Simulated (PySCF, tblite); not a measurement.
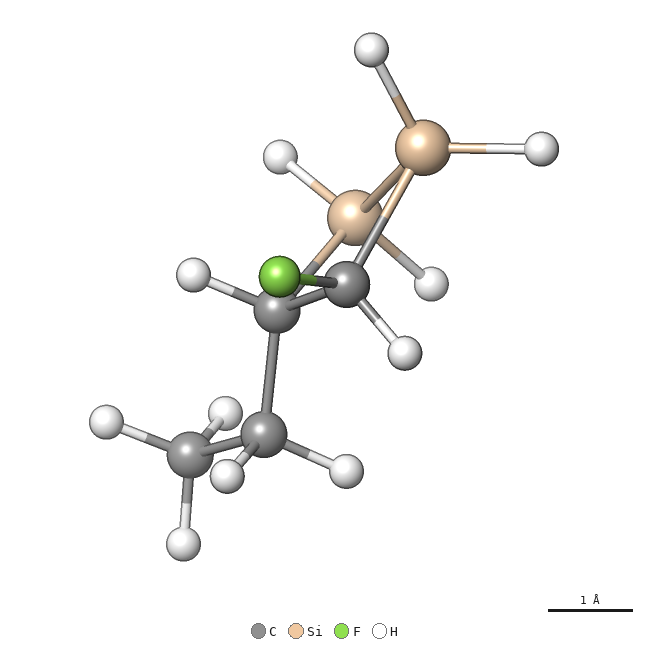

Rendered structure (ball-and-stick style).

Computed geometry: GFN2-xTB optimisation. A GFN2-xTB frequency run at this geometry shows a minimum.

Question: Count the atoms of each element.

Answer: C₄H₁₁FSi₂, 18 atoms: 4 carbon, 11 hydrogen, 1 fluorine and 2 silicon.

Question: Name functional groups in it.

Answer: Among them: C–F bond, Si–H bond.

Question: What is its SMILES?

Answer: CC[C@@H]1[SiH2][SiH2][C@H]1F

Question: Does it have rings?

Answer: Independent rings (smallest set): 1 of 4 members.

The parts below concern this one geometry. Atoms keep their numbers from picture to picture.

## Shape

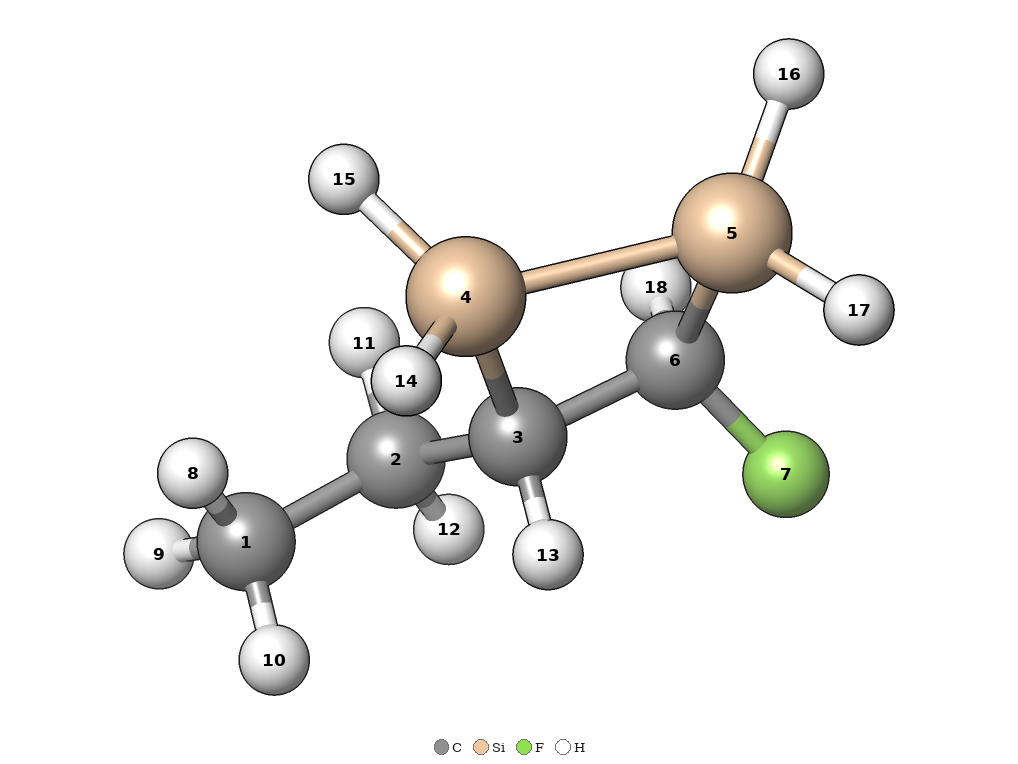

The atoms are numbered. A GFN2-xTB frequency run at this geometry shows a minimum.

Question: Describe the coordination of atom 2.

Answer: C2 has 4 neighbours (C1 at 1.52, C3 at 1.52, H11 at 1.09, H12 at 1.09 Å); the arrangement is tetrahedral.

Question: How are the neighbours of atom 3 arranged?

Answer: C3 has 4 neighbours (C2 at 1.52, Si4 at 1.93, C6 at 1.54, H13 at 1.10 Å); the arrangement is tetrahedral.

Question: Describe the coordination of atom 6.

Answer: C6 has 4 neighbours (C3 at 1.54, Si5 at 1.94, F7 at 1.39, H18 at 1.10 Å); the arrangement is tetrahedral.

Question: What is the geometry at C1?

Answer: C1 has 4 neighbours (C2 at 1.52, H8 at 1.09, H9 at 1.09, H10 at 1.09 Å); the arrangement is tetrahedral.

Question: Which bond is the longest?

Answer: Si4–Si5, 2.330 Å.

Question: What is the dihedral angle Si4–C3–C6–F7?

Answer: 142° in size, that is anticlinal.

## Electronic properties

A GFN2-xTB frequency run at this geometry shows a minimum. Level of theory: B3LYP/def2-SVPD, gas phase (PySCF 2.14.0). Excitations: vertical, linear response.

Question: What is the lowest vertical singlet excitation?

Answer: 5.87 eV.

Question: Estimate the mean static polarisability.

Answer: 104.8 bohr³.

Question: What is the HOMO energy (Kohn–Sham orbital)?

Answer: −7.48 eV.

Question: What is the brightest of the 8 lowest singlets?

Answer: 6.49 eV.

## Ring current

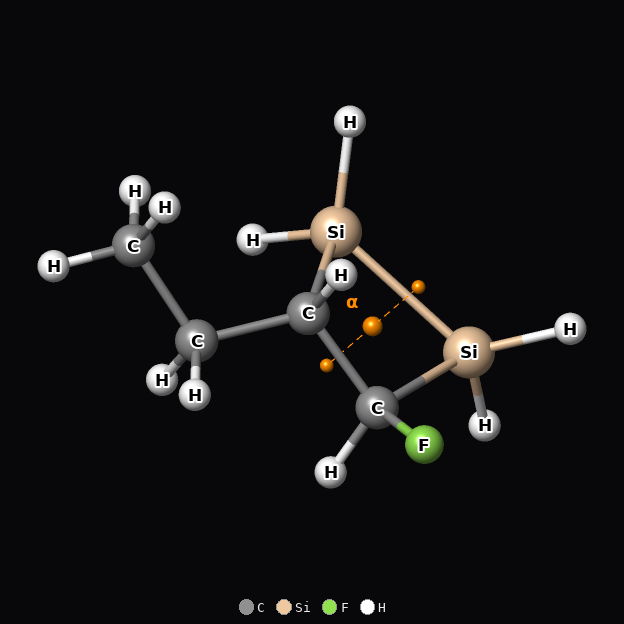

The small points mark where nucleus-independent chemical shifts (NICS) were computed: at the centre of each lettered ring and 1 Å above and below it. A GFN2-xTB frequency run at this geometry shows a minimum. Level of theory: GIAO PBE0/pcSseg-1 NMR shielding, non-relativistic, gas phase (PySCF 2.14.0).

Give NICS(0), NICS(1) and the out-of-plane component NICS(1)zz for each ring (means of the two sides).

```json
{"ring": "α", "members": "C2Si2", "NICS(0)": "−1.6", "NICS(1)": "−2.2", "NICS(1)zz": "4.6"}
```

Values in ppm.

## Charges

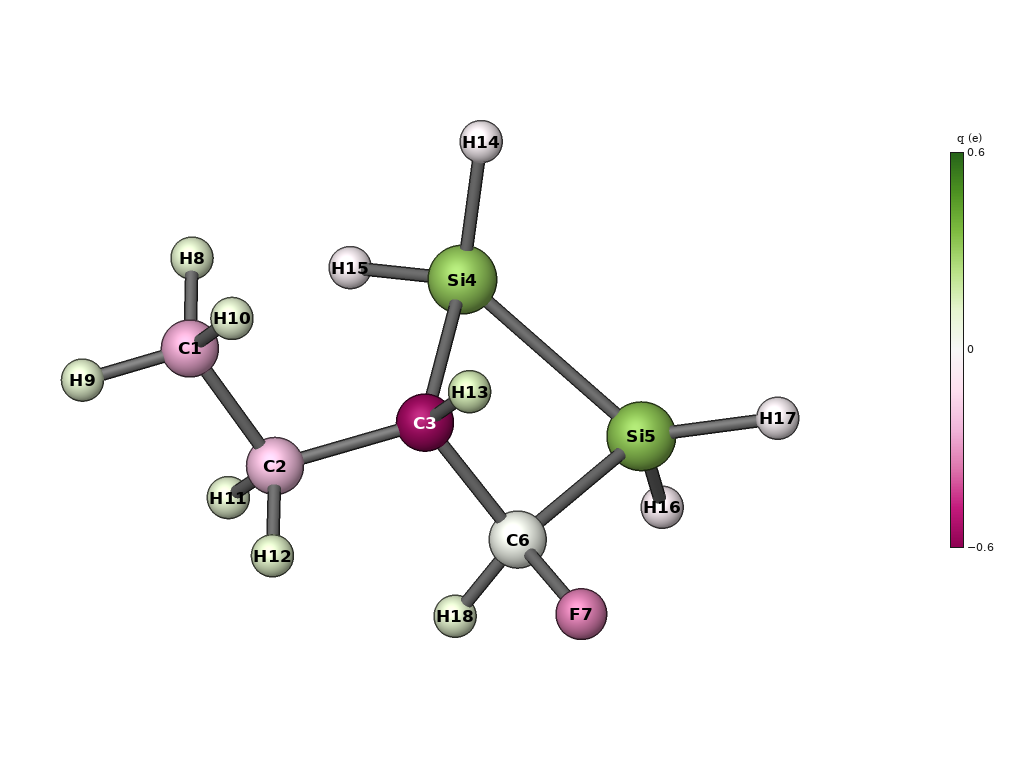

Atoms are coloured by their Mulliken charges. A GFN2-xTB frequency run at this geometry shows a minimum. Level of theory: PBE0/pcSseg-1, gas phase (PySCF 2.14.0).

Give the Mulliken charges atom by atom.

```
atom  value (e)
  C1      −0.26
  C2      −0.22
  C3      −0.55
 Si4       0.31
 Si5       0.33
  C6       0.03
  F7      −0.34
  H8       0.12
  H9       0.12
 H10       0.11
 H11       0.11
 H12       0.13
 H13       0.16
 H14      −0.04
 H15      −0.04
 H16      −0.05
 H17      −0.04
 H18       0.12
```

## NMR shielding

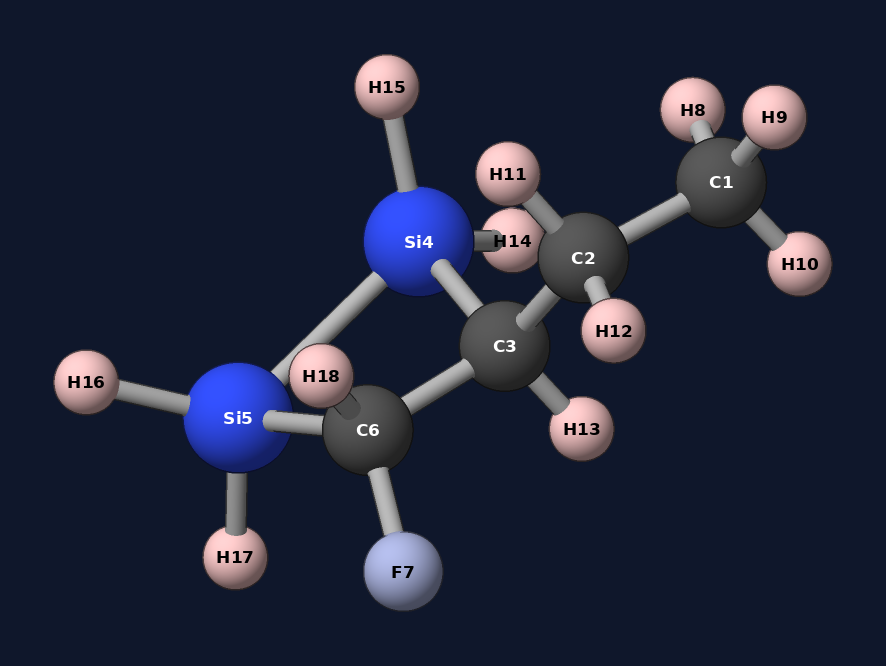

A GFN2-xTB frequency run at this geometry shows a minimum. Method: GIAO PBE0/pcSseg-1 NMR shielding, non-relativistic, gas phase (PySCF 2.14.0). Principal shieldings σ11 ≤ σ22 ≤ σ33, span Ω = σ33 − σ11, skew κ = 3(σiso − σ22)/Ω.

Give the shielding tensors of the F atoms.

| atom | σ11 | σ22 | σ33 | σiso | Ω | κ |
| --- | --- | --- | --- | --- | --- | --- |
| F7 | 295.8 | 376.1 | 444.1 | 372.0 | 148.3 | −0.08 |

Shieldings and span in ppm.

Mulliken values depend strongly on the basis set and can even reverse the polarity of a bond. The geometry is semi-empirical. Around Si such bond lengths and angles can be off by a tenth of an ångström or more and by several degrees, and values that hang on the shape move with them.

Wall time of the runs with 18 atoms in the input: PBE0/pcSseg-1 NMR shielding in PySCF, 54 s; TDDFT B3LYP/def2-SVPD in PySCF, 92 s. They ran on one thread of Arm Neoverse N1. The hosts were shared with other jobs, which can slow a run.
